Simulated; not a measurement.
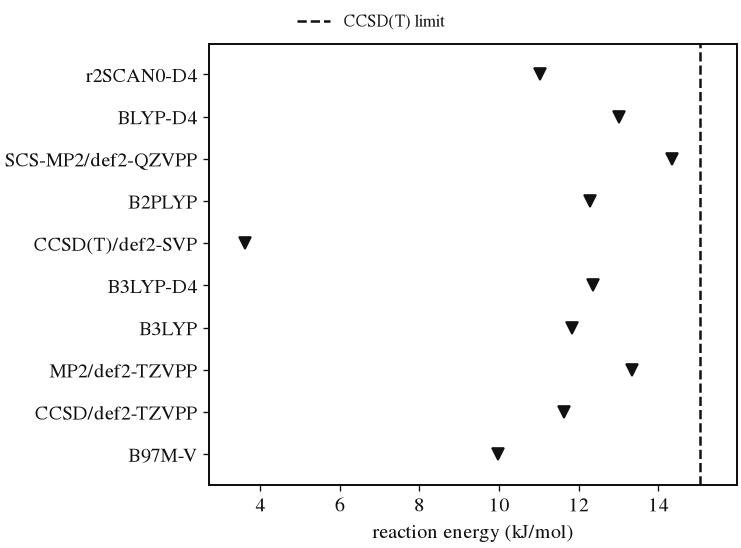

Electronic reaction energy of BGeNH₅OCl (NB(Cl)[O][GeH3]) + CH₅FSi (C[SiH2]F) → BNH₂ClF (NB(F)Cl) + CH₈GeOSi (C[SiH2][O][GeH3]) (SMILES in brackets) at several levels (functionals in def2-TZVPP unless a basis is named), isolated molecules at PBE0-D4 triple-zeta geometries, minima by their frequencies, no zero-point or thermal terms. The line is frozen-core CCSD(T) at the basis limit (MP2 extrapolated from triple and quadruple zeta, plus CCSD(T) less MP2 in a smaller set). B2PLYP holds a correlation term that converges slowly with the basis, so part of the distance to the limit is basis error. No dispersion term is added to B2PLYP and B3LYP. The distance of SCS-MP2/def2-QZVPP, CCSD(T)/def2-SVP, MP2/def2-TZVPP and CCSD/def2-TZVPP to the limit includes basis error.

Question: Which level comes closest to the line (CCSD(T) limit), and which misses most?

Answer: Closest SCS-MP2/def2-QZVPP (14.4 kJ/mol), against 15.1 kJ/mol; farthest CCSD(T)/def2-SVP (3.6 kJ/mol).

Question: What range do the values span, the line included?

Answer: From 3.6 kJ/mol (CCSD(T)/def2-SVP) to 15.1 kJ/mol (CCSD(T) limit).

Caveats: no scalar relativity up to krypton; outer-core shells are correlated without core-valence functions, which makes the correlated values less sure; one conformer of each flexible molecule.
